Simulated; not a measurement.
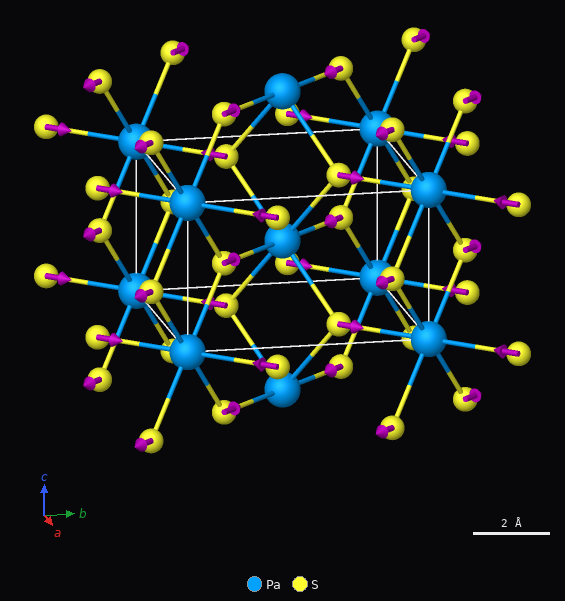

A relaxation of solid PaS2 (built on the rutile type) (coarse preliminary run). The starting structure is drawn; purple arrows show the displacements (the part carried along by the change of the cell is left out), magnified 30 times.

Style: ball-and-stick. Shown: the cell of the calculation, slightly off an axis.

Case: volume 29.079 Å^3/atom.

Level of theory: DFT PBEsol, scalar-relativistic, plane waves, PAW. (plane-wave cutoff 420 eV; k-point mesh 4 × 4 × 4; occupations gaussian; smearing width 0.05 eV; collinear spin; cell relaxed at fixed volume; force threshold 0.04 eV/Å; at most 40 steps)

What did the optimiser do to the structure, and how much energy did it gain?

Answer. Over 2 accepted moves (3 points after the start) the energy falls by 18.4 meV per cell of the calculation. Largest force component: 0.16 eV/Å at the start, 0.00093 eV/Å at the end. Pressure: −5.02 GPa at the start and −5.66 GPa at the end. The SCF was repeated once at an unchanged geometry on a basis and grid sized afresh for the cell, which shifted the energy by less than 0.05 meV per cell of the calculation at most. The largest moves relative to the cell, 0.027 Å, are those of S atoms. Pa stays in place. The drawn cell changes at constant volume: a = b 6.534 → 6.503 Å (−0.5 %), c 4.086 → 4.126 Å (+1.0 %). Some distances before and after: Pa–S 2.843 → 2.802 Å, Pa–S 2.708 → 2.735 Å. The space group stays P4_2/mnm (No. 136). The run took 15 s on 4 threads of AMD EPYC 9R14 (Zen 4), on a shared host, peak memory 0.76 GiB.

Limits of the set-up: the k-point mesh is coarse for a cell with partly filled bands.
